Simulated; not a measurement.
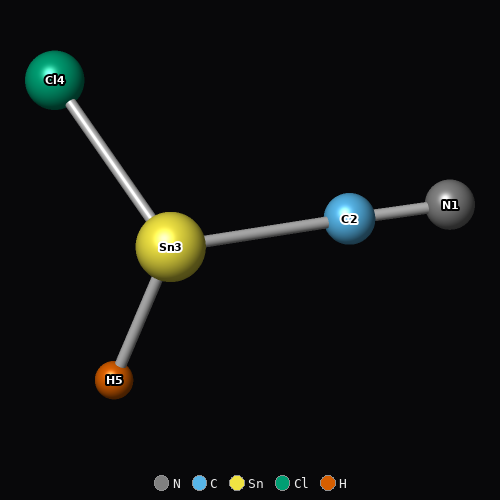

The system is CHClNSn, SMILES N#[C][SnH][Cl], spin multiplicity 2; the picture shows the reference structure. First axis: umbrella angle at Sn3 (between each of its bonds and their common axis; 90 is planar). Second axis: change of the bonds Sn3–C2, Sn3–Cl4, Sn3–H5, all alike. Nothing is relaxed (all other coordinates rigid). The scan uses an 11 × 11 grid. Points are written as (first, second). Energies: eV, counted from the lowest grid point. Energies and slopes of some neighbouring points disagree (a jump in structure or state, or too coarse a mesh). All numbers below come from UKS PBE0-D4/def2-SVP.

Its coordinates:

| atom | x (Å) | y (Å) | z (Å) |
| --- | --- | --- | --- |
| N | 1.3125 | -1.4757 | 1.5072 |
| C | 0.8223 | -0.7910 | 0.7068 |
| Sn | 0.0550 | 0.4333 | -0.8656 |
| Cl | -2.1670 | -0.2925 | -1.1299 |
| H | 0.0272 | 2.0524 | -0.2599 |

Range: umbrella angle at Sn3 (between each of its bonds and their common axis; 90 is planar) from 55.6 to 124.4°; change of the bonds Sn3–C2, Sn3–Cl4, Sn3–H5, all alike from −0.228 to 0.352 Å.

Q: What landscape does the calculation give?

A: The lowest grid point is at (110.7°, 0.004 Å). Some other grid points that lie below all their computed neighbours, which need not make them true minima: (69.3°, 0.004 Å) (0.015 eV higher). The highest grid point, (124.4°, −0.228 Å), lies 2.16 eV above the lowest.

```tsv
second ↓, first →	55.6	62.4	69.3	76.2	83.1	90.0	96.9	103.8	110.7	117.6	124.4
0.352	1.62	1.47	1.46	1.59	1.82	1.96	1.81	1.58	1.45	1.47	1.62
0.294	1.29	1.12	1.11	1.26	1.54	1.74	1.53	1.25	1.10	1.12	1.30
0.236	0.99	0.80	0.78	0.96	1.29	1.57	1.27	0.94	0.77	0.80	1.00
0.178	0.73	0.51	0.49	0.68	1.07	1.45	1.04	0.66	0.48	0.51	0.74
0.120	0.52	0.28	0.25	0.46	0.88	1.41	0.84	0.43	0.24	0.28	0.53
0.062	0.40	0.12	0.09	0.29	0.73	1.18	0.68	0.26	0.07	0.12	0.41
0.004	0.38	0.07	0.02	0.22	0.63	0.98	0.59	0.19	0.00	0.06	0.39
−0.054	0.50	0.15	0.07	0.26	0.64	0.90	0.60	0.23	0.06	0.14	0.51
−0.112	0.80	0.40	0.30	0.46	0.79	0.99	0.75	0.43	0.28	0.40	0.81
−0.170	1.33	0.88	0.74	0.86	1.14	1.29	1.10	0.83	0.72	0.87	1.34
−0.228	2.14	1.63	1.45	1.53	1.74	1.86	1.71	1.50	1.43	1.63	2.16
```

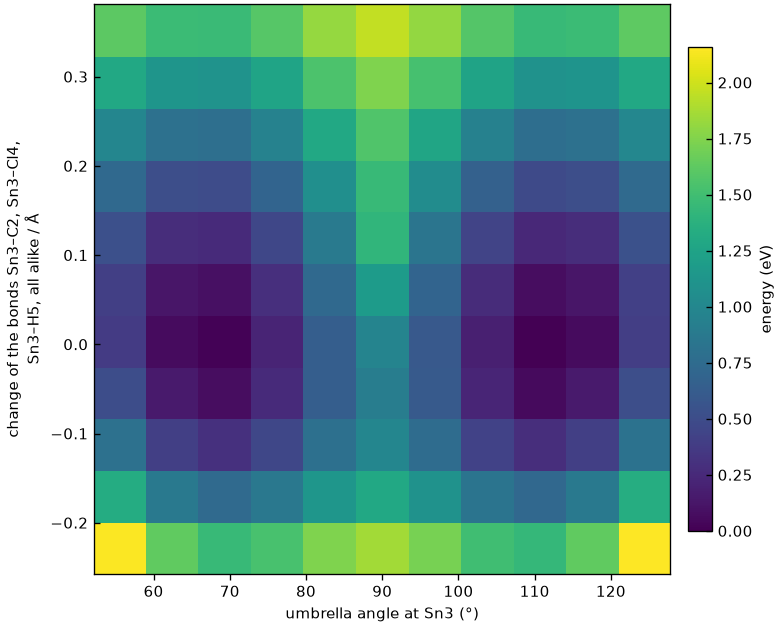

The picture shows one coloured cell a grid point.

Each point was launched as `dft run input.yaml --threads 1 --pin off --max-ram 2560MiB --backend cpu --events-out ev --progress --plain --runs-dir out`. Time for the 121 points that were run: 13 min on 1 thread of Arm Neoverse V1, with other jobs on the host.
